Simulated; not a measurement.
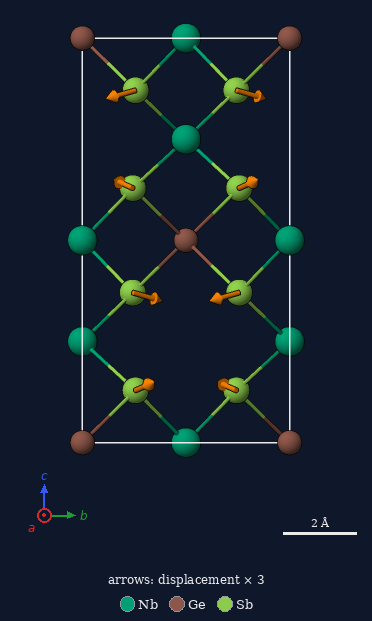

This is a relaxation of crystalline Nb$_{2}$GeSb$_{4}$ (built on the Al2ZnS4-82 type type). The starting structure is drawn; orange arrows show the displacements (the part carried along by the change of the cell is left out), 3 times their true length.

Style: ball-and-stick. Shown: the conventional cell (2 times the calculation's cell), along the a axis. Lengths and directions refer to the drawn axes.

Computed with DFT, PBEsol, plane waves, PAW. Settings: plane-wave cutoff 420 eV; k-point mesh 6 × 6 × 6; occupations fermi dirac; smearing width 0.03 eV; no spin polarisation; cell and atoms relaxed; force threshold 0.01 eV/Å; at most 120 steps.

### Which element moves most?

Antimony: up to 0.35 Å, against 0.00 Å for niobium.

### What happened in the run?

Over 23 accepted moves (28 points after the start) the energy falls by 638 meV per atom. Largest force component: 3 eV/Å at the start, 0.0017 eV/Å at the end. Pressure: 21.79 GPa at the start and 0.00 GPa at the end. The line search rejected the trial steps at points 13, 15, 24 of the run, counted from 0. At 2 points the geometry stayed and the basis and grid were re-selected for the new cell (energy shift of 35.8 meV per atom at most each time). The largest moves relative to the cell, 0.35 Å, are those of Sb atoms. Nb and Ge stay in place. The drawn cell changes as follows: a = b 5.741 → 7.381 Å (+28.6 %), c 11.207 → 5.845 Å (−47.8 %); the volume changes by −13.8 %. Some distances before and after: Ge–Nb 5.604 → 2.923 Å, Sb–Sb 5.605 → 2.995 Å, Nb–Sb 4.710 → 3.238 Å, Nb–Sb 4.650 → 3.354 Å. New near contacts form, among them: Ge–Nb (5.60 → 2.92 Å), Nb–Sb (4.65 → 3.35 Å), Nb–Sb (4.71 → 3.24 Å), Sb–Sb (5.60 → 3.00 Å). Among the angles between lasting bonds that change: Sb–Nb–Sb 112.5° → 156.0°, Sb–Nb–Sb 107.6° → 144.8°, Sb–Ge–Sb 110.5° → 144.7°. The space group stays I-4 (No. 82). The run took 5.2 min on 4 threads of Arm Neoverse V1 (shared host), peak memory 0.74 GiB.
